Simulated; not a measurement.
# Into the barrier: Ag/AlN/Ag

The density of states of Ag/AlN/Ag, layer by layer along the current (PBE). Dotted lines bound the barrier, the dashed one is the Fermi level; the scale's end colour stands for higher values too. The parts are Ag fcc (001), AlN rock salt (001) and Ag fcc (001). To fit on one net, parts of the stack are strained in the plane by up to 1.9 %. The stack stands between vacuum, so its outermost layers are free surfaces.

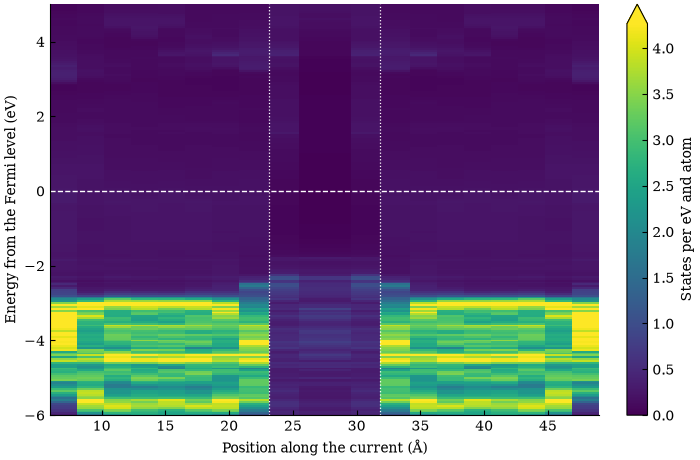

Within 0.15 eV of the Fermi level the layers inside both electrodes have about 0.21 states per eV and atom; the barrier's first layer has 0.080 (Al/N), its last one 0.080 (Al/N), and those between them about 0.014. States of a metal reach a little way into an insulator beside it; here few of them are left in the middle.

Unless a measurement is named, the values are calculated.

Run time: 80 s on 4 threads of Arm Neoverse V2, shared host (SCF, transmission and DOS, PBE, AlAg4N, 24 atoms, k-mesh 10×10×1, cutoff 420 eV).
